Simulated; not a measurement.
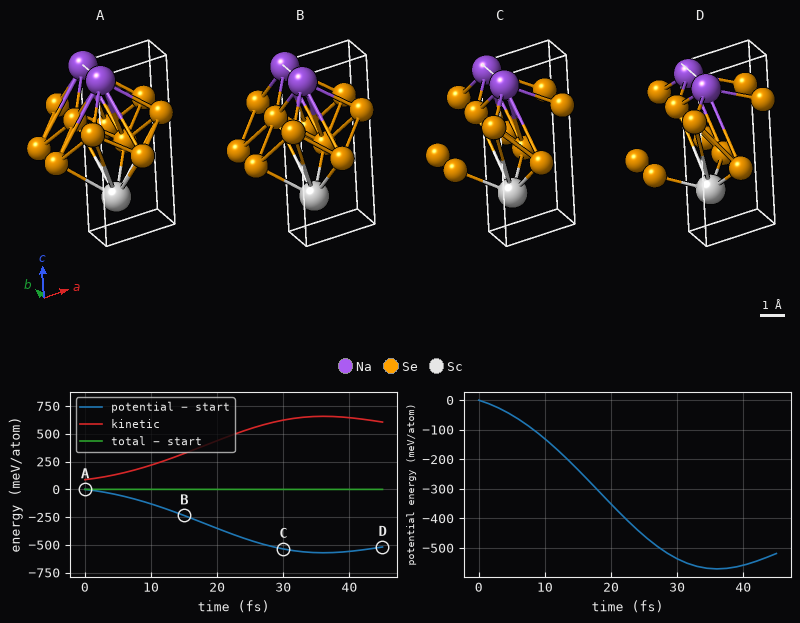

Molecular dynamics of a defect cell of composition NaScSe₂ (4 atoms in the cell), 45 fs long. Frames (A at 0 fs, B at 15 fs, C at 30 fs, D at 45 fs) and the history of the run. Style: ball-and-stick. Shown: the reduced simulation cell, slightly off an axis. Bonds to atoms that aren't drawn are left out. Lengths and directions refer to the drawn axes.

All numbers below come from an electronic-structure code, DFT, PAW plane waves, PBE. Run with plane-wave cutoff 420 eV; k-point mesh 4 × 4 × 2; Fermi-Dirac smearing 0.05 eV; constant energy (NVE); velocities drawn for 900 K; time step 1.5 fs.

Q: What do the frames and curves show?

A: The mean temperature in the second half is 6312 K (standard deviation 492 K). The starting point lies high in potential energy, and that energy turns into motion. The potential energy in the second half lies on average 525 meV per atom below the first frame. The first frame is far from relaxed (forces up to 4.1 eV/Å), so much of the motion is the structure settling. In the second half of the run the atoms are, in the root-mean-square, this far from where they began (common drift taken out): Se 0.40 Å, Sc 0.30 Å, Na 0.30 Å. The run lasts only 45 fs, too short to tell vibration from diffusion.

Limits of the set-up: the k-point mesh is coarse for a cell with partly filled bands; the periodic images lie only 3.9 Å apart, so the values are limited by the cell's size.

Cost: 40 s on 2 threads of Arm Neoverse V2, with other jobs on the host, peak memory 0.38 GiB.
